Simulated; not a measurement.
# 2H-TaOSe bilayer, 2H (AA'): dipole of the cell against applied field, fitted and tested on a withheld row

System: 2H-TaOSe bilayer, 2H (AA'), 2 Se, 2 Ta and 2 O in the cell. Cell as run: a = 3.192, b = 3.192, c = 26.529 Å, angles 90.0, 90.0, 120.0°, 6 atoms. From the study “2H-TaOSe bilayer (2H stacking) in a perpendicular field”.

Method: plane-wave DFT, PBE-D3(BJ), built-in PAW; response to a field along the normal, atoms held. The program's warnings: xc potential rough in thin density. There is no gap over 0.03 eV, with or without the field. For an open d or f shell that can be the fault of a semilocal functional without a Hubbard term. Spin-orbit coupling is left out, which matters for the bands of elements this heavy.

Computed values, one withheld:

```tsv
applied field (V/Å)	dipole of the cell (e·Å)
-0.3	-0.1708
-0.1	-0.0715
0	?
0.1	0.0280
0.5	0.2272
```

**Question.** Choose a law, fit it, and give the withheld dipole of the cell (applied field = 0 V/Å).

**Law.** In a weak field the induced dipole is proportional to the field, so the points should lie on a straight line whose intercept is the permanent dipole. In symbols, p = c0 + c1 F, with dipole of the cell in e·Å.

**Fit.** Least squares on 4 rows: the means are 0.05 for F and 0.003225 for the value; the sums about the means are Sxx = 0.35 and Sxy = 0.174145. So c1 = Sxy/Sxx = 0.497557 and c0 = 0.003225 − c1 × 0.05 = -0.021653.

```tsv
applied field (V/Å)	computed	fit	computed − fit
-0.3	-0.1708	-0.17092	0.00012
-0.1	-0.0715	-0.07141	-0.00009
0.1	0.0280	0.02810	-0.00010
0.5	0.2272	0.22713	0.00007
```

The slope, 0.498 e Å²/V, is the response of the cell; times 14.40 eV Å it is a polarisability volume α of 7.16 Å³. Over the cell's area of 8.822 Å², 4πα/A = 10.2 Å, which in a slab model is d (1 − 1/ε).

**Prediction.** At applied field = 0 V/Å the law predicts -0.02165 e·Å. The computed value is -0.0218 e·Å, 0.00015 below the prediction. The row lies between fitted rows, so this is an interpolation. The miss is 1.5 times the rms residual of the fit, 0.00010.

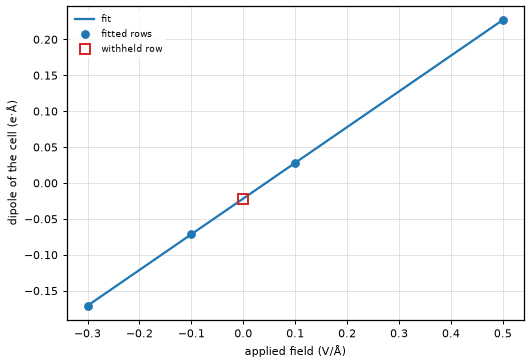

The rows, the fitted law and the withheld row.

Measured cost of this study's runs, whether or not they are used above (PBE-D3(BJ), spin-polarised, TaSeO, 6 atoms, k-mesh 18×18×1, cutoff 420 eV), all on 4 threads of Intel Xeon Platinum 8559C (Emerald Rapids), shared host:

| run | runs | wall time |
| --- | --- | --- |
| SCF, bands and DOS | 2 | 34 s each |
| SCF and bands | 3 | 21 to 23 s each |

[Logs are printed without paths, hosts, clocks, repeated set-up lines and the standing remarks that a program may print on its own settings, such as how far it seeks lower states.]

[Hosts, paths, dates, database ids (printed as entryN), source tags and the programs' standing remarks are cut or masked in the printed files.]

[Maps of the electrostatic potential energy from the program leave out the sawtooth potential of an applied field or a dipole correction, so their vacuum need not be flat; planar profiles and work functions include it.]
